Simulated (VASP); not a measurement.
# A VASP study of LaAgSb2 (r2SCAN): structure first, properties next, part 2 of 7

What structure and properties does r2SCAN give LaAgSb2, and how near are they to the measured ones? The start is a computed cell from the Materials Project.

VASP 6.6.1; r2SCAN; plane waves and PAW (La, Ag, Sb).

Still holding for the runs below: The k-mesh is coarse for a metal.

So far. Step 2 (Relaxing cell and atoms (r2SCAN)): It ends with a largest force of 0.009 eV/Å and a pressure of 0.00 GPa.

### Step 3. Single point with fields (r2SCAN)

A single point on the relaxed cell gives a clean self-consistent state, with density, ELF and potential written out.

Contents of INCAR:

```
SYSTEM = LaAgSb2
PREC = Accurate
ENCUT = 400
EDIFF = 1E-06
NELM = 100
ISMEAR = 0
SIGMA = 0.05
LREAL = .FALSE.
ALGO = Normal
METAGGA = R2SCAN
LASPH = .TRUE.
NBANDS = 40
LORBIT = 11
LWAVE = .FALSE.
LCHARG = .TRUE.
ISIF = 2
LELF = .TRUE.
LVHAR = .TRUE.
```

Contents of POSCAR:

```
LaAgSb2
1.0
    4.4118369873      0.0000000000      0.0000000000
    0.0000000000      4.4118369873      0.0000000000
    0.0000000000      0.0000000000     11.0432034876
La Ag Sb
2 2 4
Direct
    0.0000000000      0.5000000000      0.2623327903
    0.5000000000      0.0000000000      0.7376672097
    0.0000000000      0.0000000000      0.0000000000
    0.5000000000      0.5000000000      0.0000000000
    0.0000000000      0.5000000000      0.8325542166
    0.5000000000      0.0000000000      0.1674457834
    0.0000000000      0.0000000000      0.5000000000
    0.5000000000      0.5000000000      0.5000000000
```

Contents of KPOINTS:

```
Automatic mesh
0
Gamma
5 5 2
0 0 0
```

The projector-augmented-wave data sets are La, Ag and Sb (PBE family, release 64).

Started as:

```sh
mpirun -np 4 vasp_std
```

The log of the run:

```text
[banner, memory and clock lines left out]
running    4 mpi-ranks, on    1 nodes
 distrk:  each k-point on    4 cores,    1 groups
 distr:  one band on    1 cores,    4 groups

 POSCAR found type information on POSCAR LaAgSb
 POSCAR found :  3 types and       8 ions
 [... a notice as in an earlier step ...]

 LDA part: xc-table for (None), standard interpolation
 POSCAR, INCAR and KPOINTS ok, starting setup
 FFT: planning ... GRIDC
 FFT: planning ... GRID_SOFT
 FFT: planning ... GRID
 WAVECAR not read
 entering main loop
       N       E                     dE             d eps       ncg     rms          rms(c)
DAV:   1     0.405435519575E+03    0.40544E+03   -0.20375E+04   960   0.159E+03
DAV:   2    -0.836727114893E+02   -0.48911E+03   -0.45362E+03  1160   0.333E+02
DAV:   3    -0.202960528380E+03   -0.11929E+03   -0.11423E+03  1336   0.170E+02
DAV:   4    -0.225946714013E+03   -0.22986E+02   -0.21617E+02  1872   0.700E+01
DAV:   5    -0.227938524184E+03   -0.19918E+01   -0.19506E+01  1656   0.215E+01    0.109E+01
DAV:   6    -0.211749494405E+03    0.16189E+02   -0.34804E+01  1496   0.418E+01    0.120E+01
DAV:   7    -0.211833767437E+03   -0.84273E-01   -0.47695E+00  1656   0.157E+01    0.684E+00
DAV:   8    -0.211730979733E+03    0.10279E+00   -0.11264E+00  1480   0.705E+00    0.242E+00
DAV:   9    -0.211770219606E+03   -0.39240E-01   -0.21904E-01  1680   0.264E+00    0.614E-01
DAV:  10    -0.211764609143E+03    0.56105E-02   -0.50154E-02  1696   0.173E+00    0.295E-01
DAV:  11    -0.211766716674E+03   -0.21075E-02   -0.14183E-02  1864   0.587E-01    0.907E-02
DAV:  12    -0.211766972664E+03   -0.25599E-03   -0.13759E-03  1752   0.198E-01    0.341E-02
DAV:  13    -0.211766959183E+03    0.13482E-04   -0.17122E-04  1808   0.872E-02    0.190E-02
DAV:  14    -0.211766956029E+03    0.31531E-05   -0.33552E-05  1592   0.291E-02    0.909E-03
DAV:  15    -0.211766955092E+03    0.93776E-06   -0.33073E-06  1200   0.116E-02
   1 F= -.21176696E+03 E0= -.21176417E+03  d E =-.556450E-02
```

Elapsed: 62 s, on 4 MPI ranks of Intel Xeon Platinum 8488C (Sapphire Rapids), shared host; peak memory 0.73 GiB.

Parts of OUTCAR (step 3):

```text
  LATTYP: Found a simple tetragonal cell.
 ALAT       =     4.4118369873
 C/A-ratio  =     2.5030851138

 Found     12 irreducible k-points:

   ENCUT  =  400.0 eV  29.40 Ry    5.42 a.u.   7.19  7.19 18.01*2*pi/ulx,y,z

   NELECT =      64.0000    total number of electrons

 E-fermi :   7.7766

 k-point     1 :       0.0000    0.0000    0.0000
  band No.  band energies     occupation
    ...
     26       4.7766      2.00000
     27       6.6151      2.00000
     28       6.6151      2.00000
     29       6.8881      2.00000
     30       7.1362      2.00000
     31       8.2188      0.00000
     32       8.2188      0.00000
     33       8.4707      0.00000
     34       9.5428      0.00000
     35       9.9866      0.00000
    ...

 k-point     2 :       0.2000    0.0000    0.0000
  band No.  band energies     occupation
    ...
     28       6.4513      2.00000
     29       6.6940      2.00000
     30       7.4064      2.00000
     31       7.5660      2.00000
     32       7.6645      1.99848
     33       9.2288      0.00000
     34       9.5368      0.00000
     35       9.6016      0.00000
     36       9.6453      0.00000
     37       9.8358      0.00000
    ...

  Total        0.0061058      0.0061058      0.0197629      0.0000000     -0.0000000      0.0000000
  in kB        0.0455112      0.0455112      0.1473082      0.0000000     -0.0000000      0.0000000
  external PRESSURE =       0.0794435 kB  Pullay stress =       0.0000000 kB

  energy-cutoff  :      400.00
  volume of cell :      214.95
      direct lattice vectors                 reciprocal lattice vectors
     4.411836987  0.000000000  0.000000000     0.226662953  0.000000000  0.000000000
     0.000000000  4.411836987  0.000000000     0.000000000  0.226662953  0.000000000
     0.000000000  0.000000000 11.043203488     0.000000000  0.000000000  0.090553434

 POSITION                                       TOTAL-FORCE (eV/Angst)
 -----------------------------------------------------------------------------------
      0.00000      2.20592      2.89699         0.000000      0.000000     -0.011036
      2.20592      0.00000      8.14621        -0.000000     -0.000000      0.011036
      0.00000      0.00000      0.00000        -0.000000      0.000000      0.000000
      2.20592      2.20592      0.00000        -0.000000     -0.000000      0.000000
      0.00000      2.20592      9.19407        -0.000000     -0.000000     -0.001418
      2.20592      0.00000      1.84914        -0.000000     -0.000000      0.001418
      0.00000      0.00000      5.52160        -0.000000      0.000000      0.000000
      2.20592      2.20592      5.52160        -0.000000     -0.000000      0.000000
 -----------------------------------------------------------------------------------
    total drift:                                0.000000      0.000000      0.000000

  FREE ENERGIE OF THE ION-ELECTRON SYSTEM (eV)
  ---------------------------------------------------
  free  energy   TOTEN  =      -211.7669550917 eV

  energy  without entropy=     -211.7613905897  energy(sigma->0) =     -211.76417284

 total charge
# of ion       s       p       d       f       tot
--------------------------------------------------
    1        1.981   5.669   0.686   0.128   8.463
    2        1.981   5.669   0.686   0.128   8.463
    3        0.403   0.325   9.169   0.000   9.897
    4        0.403   0.325   9.169   0.000   9.897
    5        1.100   1.376   0.026   0.000   2.503
    6        1.100   1.376   0.026   0.000   2.503
    7        1.156   1.239   0.030   0.000   2.425
    8        1.156   1.239   0.030   0.000   2.425
--------------------------------------------------
tot          9.280  17.219  19.822   0.256  46.577

[... 5 parts as in an earlier step ...]

[... 6 further parts left out ...]
```

This step gave:

```yaml
scf_cycles: 15
free_energy_toten: -211.7670 eV
energy_at_zero_smearing: -211.7642 eV
pressure: 0.007944 GPa
```

Valence electrons inside each PAW sphere by angular momentum. Sphere charges, by row:

| atom | s (e) | p (e) | d (e) | f (e) | tot (e) |
| --- | --- | --- | --- | --- | --- |
| La1 | 1.981 | 5.669 | 0.686 | 0.128 | 8.463 |
| La2 | 1.981 | 5.669 | 0.686 | 0.128 | 8.463 |
| Ag3 | 0.403 | 0.325 | 9.169 | 0 | 9.897 |
| Ag4 | 0.403 | 0.325 | 9.169 | 0 | 9.897 |
| Sb5 | 1.1 | 1.376 | 0.026 | 0 | 2.503 |
| Sb6 | 1.1 | 1.376 | 0.026 | 0 | 2.503 |
| Sb7 | 1.156 | 1.239 | 0.03 | 0 | 2.425 |
| Sb8 | 1.156 | 1.239 | 0.03 | 0 | 2.425 |

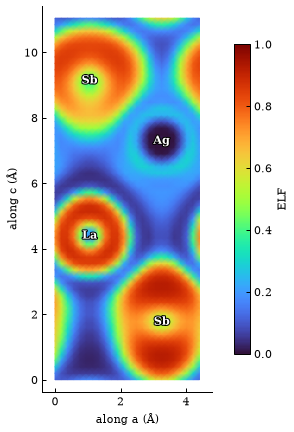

ELF in the ac plane at fractional y = 0.000, with atoms of La and Ag and Sb within 0.2 Å of it. It is the smooth field of the valence electrons, not physical close to the nuclei. The map starts off the cell's origin, so that atoms lie inside it.

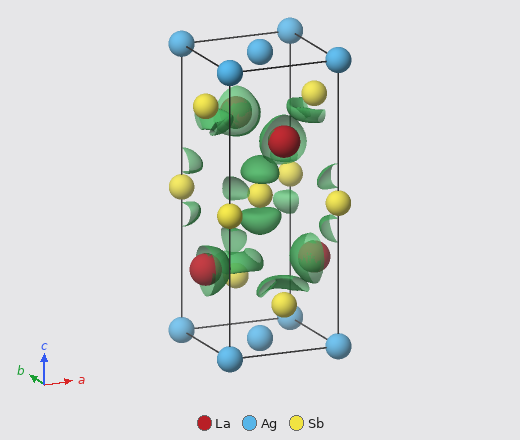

Surface of ELF = 0.84.

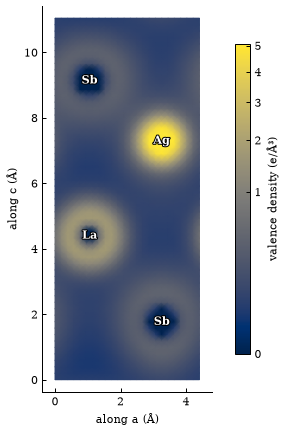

Valence density in the ac plane at fractional y = 0.000, with atoms of La and Ag and Sb within 0.2 Å of it. It is the smooth field of the valence electrons, not physical close to the nuclei. The map starts off the cell's origin, so that atoms lie inside it. The colour scale is stretched toward low values.

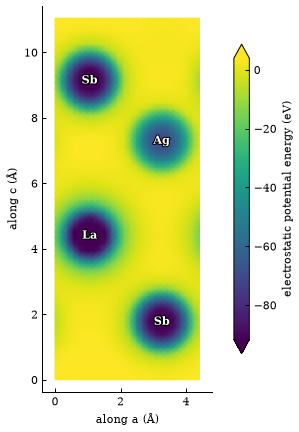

Electrostatic potential energy in the ac plane at fractional y = 0.000, with atoms of La and Ag and Sb within 0.2 Å of it. With pseudopotentials it is smooth inside the atoms' cores, unlike the true potential. The map starts off the cell's origin, so that atoms lie inside it.

In this run the pressure is 0.01 GPa, small enough to go on.

### Step 4. Band structure (r2SCAN)

Levels along the symmetry lines show where the bands peak and cross; KPOINTS_OPT computes them in the converged potential.

Changes to INCAR since step 3:

```diff
@@ -11,8 +11,6 @@
 LASPH = .TRUE.
-NBANDS = 40
+NBANDS = 52
 LORBIT = 11
 LWAVE = .FALSE.
-LCHARG = .TRUE.
-ISIF = 2
-LELF = .TRUE.
-LVHAR = .TRUE.
+LCHARG = .FALSE.
+KPAR = 4
```

POSCAR is that of step 3.

KPOINTS is that of step 3.

Contents of KPOINTS_OPT:

```
Line mode
12
Line-mode
Reciprocal
  0.00000000   0.00000000   0.00000000 GAMMA
  0.00000000   0.50000000   0.00000000 X

  0.00000000   0.50000000   0.00000000 X
  0.50000000   0.50000000   0.00000000 M

  0.50000000   0.50000000   0.00000000 M
  0.00000000   0.00000000   0.00000000 GAMMA

  0.00000000   0.00000000   0.00000000 GAMMA
  0.00000000   0.00000000   0.50000000 Z

  0.00000000   0.00000000   0.50000000 Z
  0.00000000   0.50000000   0.50000000 R

  0.00000000   0.50000000   0.50000000 R
  0.50000000   0.50000000   0.50000000 A

  0.50000000   0.50000000   0.50000000 A
  0.00000000   0.00000000   0.50000000 Z

  0.00000000   0.50000000   0.00000000 X
  0.00000000   0.50000000   0.50000000 R

  0.50000000   0.50000000   0.00000000 M
  0.50000000   0.50000000   0.50000000 A
```

Started as:

```sh
mpirun -np 4 vasp_std
```

The log of the run:

```text
[banner, memory and clock lines left out]
running    4 mpi-ranks, on    1 nodes
 distrk:  each k-point on    1 cores,    4 groups
 distr:  one band on    1 cores,    1 groups

 POSCAR found type information on POSCAR LaAgSb
 POSCAR found :  3 types and       8 ions
 [... a notice as in an earlier step ...]

 LDA part: xc-table for (None), standard interpolation
 POSCAR, INCAR and KPOINTS ok, starting setup
 FFT: planning ... GRIDC
 FFT: planning ... GRID_SOFT
 FFT: planning ... GRID
 WAVECAR not read
 entering main loop
       N       E                     dE             d eps       ncg     rms          rms(c)
DAV:   1     0.398693620850E+03    0.39869E+03   -0.19162E+04  1248   0.122E+03
DAV:   2    -0.118069065310E+03   -0.51676E+03   -0.44404E+03  1468   0.276E+02
DAV:   3    -0.217154306342E+03   -0.99085E+02   -0.87168E+02  1464   0.134E+02
DAV:   4    -0.227501107436E+03   -0.10347E+02   -0.10027E+02  2280   0.424E+01
DAV:   5    -0.228122292448E+03   -0.62119E+00   -0.61866E+00  2352   0.108E+01    0.108E+01
DAV:   6    -0.211861503421E+03    0.16261E+02   -0.25793E+01  2024   0.308E+01    0.115E+01
DAV:   7    -0.211830589215E+03    0.30914E-01   -0.36467E+00  2264   0.908E+00    0.691E+00
DAV:   8    -0.211735252322E+03    0.95337E-01   -0.93555E-01  1944   0.536E+00    0.216E+00
DAV:   9    -0.211765779274E+03   -0.30527E-01   -0.15194E-01  2056   0.189E+00    0.562E-01
DAV:  10    -0.211765915381E+03   -0.13611E-03   -0.33395E-02  2184   0.116E+00    0.287E-01
DAV:  11    -0.211767055978E+03   -0.11406E-02   -0.11035E-02  2408   0.396E-01    0.661E-02
DAV:  12    -0.211766956390E+03    0.99588E-04   -0.84540E-04  2176   0.179E-01    0.311E-02
DAV:  13    -0.211766956208E+03    0.18208E-06   -0.13675E-04  2272   0.554E-02    0.139E-02
DAV:  14    -0.211766955053E+03    0.11559E-05   -0.14208E-05  2128   0.181E-02    0.499E-03
DAV:  15    -0.211766954754E+03    0.29805E-06   -0.15895E-06  1304   0.778E-03
   1 F= -.21176695E+03 E0= -.21176417E+03  d E =-.556272E-02
 Start KPOINTS_OPT (optional k-point list driver)
k-point batch [1-12\108]
       N       E                     dE             ncg
DAV:   1     0.752874771235E+04    0.17455E+03     1248
DAV:   2     0.851424513216E+03   -0.66773E+04     1472
DAV:   3    -0.398174076021E+03   -0.12496E+04     1528
DAV:   4    -0.499735870420E+03   -0.10156E+03     2208
DAV:   5    -0.506075587559E+03   -0.63397E+01     2440
DAV:   6    -0.506542287166E+03   -0.46670E+00     2220
DAV:   7    -0.506574132002E+03   -0.31845E-01     2408
DAV:   8    -0.506576950949E+03   -0.28189E-02     2160
DAV:   9    -0.506577174103E+03   -0.22315E-03     2376
DAV:  10    -0.506577196023E+03   -0.21920E-04     1648
DAV:  11    -0.506577197653E+03   -0.16304E-05     1544
DAV:  12    -0.506577197767E+03   -0.11377E-06     1224
[...]
k-point batch [97-108\108]
       N       E                     dE             ncg
DAV:   1     0.712601930882E+04   -0.14084E+05     1248
DAV:   2     0.549327331507E+03   -0.65767E+04     1520
DAV:   3    -0.629647257878E+03   -0.11790E+04     1476
DAV:   4    -0.703433858419E+03   -0.73787E+02     2144
DAV:   5    -0.708102916020E+03   -0.46691E+01     2440
DAV:   6    -0.708316064204E+03   -0.21315E+00     2232
DAV:   7    -0.708328487334E+03   -0.12423E-01     2464
DAV:   8    -0.708329216900E+03   -0.72957E-03     2224
DAV:   9    -0.708329264162E+03   -0.47262E-04     2096
DAV:  10    -0.708329267317E+03   -0.31546E-05     1608
DAV:  11    -0.708329267497E+03   -0.18000E-06     1072
```

Run time: 6.7 min. Hardware: 4 MPI ranks; peak memory 1.5 GiB; 26 min of CPU time.

From OUTCAR (step 4):

```text
 Found     12 irreducible k-points:

   k-points           NKPTS =     12   k-points in BZ     NKDIM =     12   number of bands    NBANDS=     52

   NELECT =      64.0000    total number of electrons

 E-fermi :   7.7767

 k-point     1 :       0.0000    0.0000    0.0000
  band No.  band energies     occupation
    ...
     26       4.7766      2.00000
     27       6.6151      2.00000
     28       6.6151      2.00000
     29       6.8880      2.00000
     30       7.1362      2.00000
     31       8.2188      0.00000
     32       8.2188      0.00000
     33       8.4706      0.00000
     34       9.5427      0.00000
     35       9.9864      0.00000
    ...

 k-point     2 :       0.2000    0.0000    0.0000
  band No.  band energies     occupation
    ...
     28       6.4512      2.00000
     29       6.6940      2.00000
     30       7.4064      2.00000
     31       7.5659      2.00000
     32       7.6645      1.99849
     33       9.2287      0.00000
     34       9.5367      0.00000
     35       9.6015      0.00000
     36       9.6452      0.00000
     37       9.8357      0.00000
    ...

  Total        0.0030639      0.0030639      0.0167198      0.0000000      0.0000000      0.0000000
  in kB        0.0228373      0.0228373      0.1246258      0.0000000      0.0000000      0.0000000
  external PRESSURE =       0.0567668 kB  Pullay stress =       0.0000000 kB

 POSITION                                       TOTAL-FORCE (eV/Angst)
 -----------------------------------------------------------------------------------
      0.00000      2.20592      2.89699        -0.000000      0.000000     -0.012507
      2.20592      0.00000      8.14621        -0.000000      0.000000      0.012507
      0.00000      0.00000      0.00000        -0.000000      0.000000     -0.000000
      2.20592      2.20592      0.00000         0.000000     -0.000000     -0.000000
      0.00000      2.20592      9.19407        -0.000000     -0.000000     -0.001533
      2.20592      0.00000      1.84914        -0.000000      0.000000      0.001533
      0.00000      0.00000      5.52160        -0.000000     -0.000000     -0.000000
      2.20592      2.20592      5.52160        -0.000000      0.000000     -0.000000
 -----------------------------------------------------------------------------------
    total drift:                                0.000000      0.000000     -0.000000

  FREE ENERGIE OF THE ION-ELECTRON SYSTEM (eV)
  ---------------------------------------------------
  free  energy   TOTEN  =      -211.7669547545 eV

  energy  without entropy=     -211.7613920330  energy(sigma->0) =     -211.76417339

[... 10 parts as in an earlier step ...]

[... 4 further parts left out ...]
```

Spin-orbit coupling is off here; with elements this heavy it splits and shifts levels by tenths of an eV or more.

Numbers from this step:

```yaml
bands: 52
pressure: 0.005677 GPa
```

Electronic bands along the path, in eV, zero at the Fermi level; # counts the bands kept:

| point | #19 | #20 | #21 | #22 | #23 | #24 | #25 | #26 |
| --- | --- | --- | --- | --- | --- | --- | --- | --- |
| Γ | -0.89 | -0.64 | 0.44 | 0.44 | 0.69 | 1.77 | 2.21 | 2.34 |
| X | -1.17 | -1.17 | -0.62 | -0.62 | -0.13 | -0.13 | 2.26 | 2.26 |
| M | -2.04 | -2.04 | -1.53 | -1.53 | 2.29 | 2.29 | 2.46 | 2.46 |
| Γ | -0.89 | -0.64 | 0.44 | 0.44 | 0.69 | 1.77 | 2.21 | 2.34 |
| Z | -1.11 | -0.79 | 0.51 | 0.51 | 0.56 | 1.74 | 2.11 | 2.36 |
| R | -0.59 | -0.59 | -0.49 | -0.49 | 0.25 | 0.25 | 1.71 | 1.71 |
| A | -1.82 | -1.82 | -1.57 | -1.57 | 2.02 | 2.02 | 2.33 | 2.33 |
| Z | -1.11 | -0.79 | 0.51 | 0.51 | 0.56 | 1.74 | 2.11 | 2.36 |
| jump to X | -1.17 | -1.17 | -0.62 | -0.62 | -0.13 | -0.13 | 2.26 | 2.26 |
| R | -0.59 | -0.59 | -0.49 | -0.49 | 0.25 | 0.25 | 1.71 | 1.71 |
| jump to M | -2.04 | -2.04 | -1.53 | -1.53 | 2.29 | 2.29 | 2.46 | 2.46 |
| A | -1.82 | -1.82 | -1.57 | -1.57 | 2.02 | 2.02 | 2.33 | 2.33 |

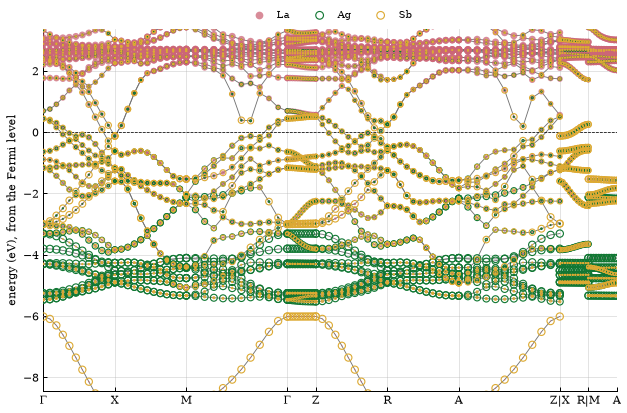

Electronic bands along the path; dots are coloured as in the legend, and their area grows with the weight.

There is no gap at this level.

(Part 2 of 7 ends here.)

[Lines on the potential files, build, host, timing and source positions are cut from VASP's logs without a mark.]

[Logs are printed without paths, hosts, clocks, repeated set-up lines and the standing remarks that a program may print on its own settings, such as how far it seeks lower states.]

[Hosts, paths, dates, database ids (printed as entryN), source tags and the programs' standing remarks are cut or masked in the printed files.]

[A measured line is paired with the nearest computed mode of its activity, which favours agreement.]

[In band tables of VASP the shares of atoms and orbitals are scaled to a sum of 1 inside the atoms' spheres.]
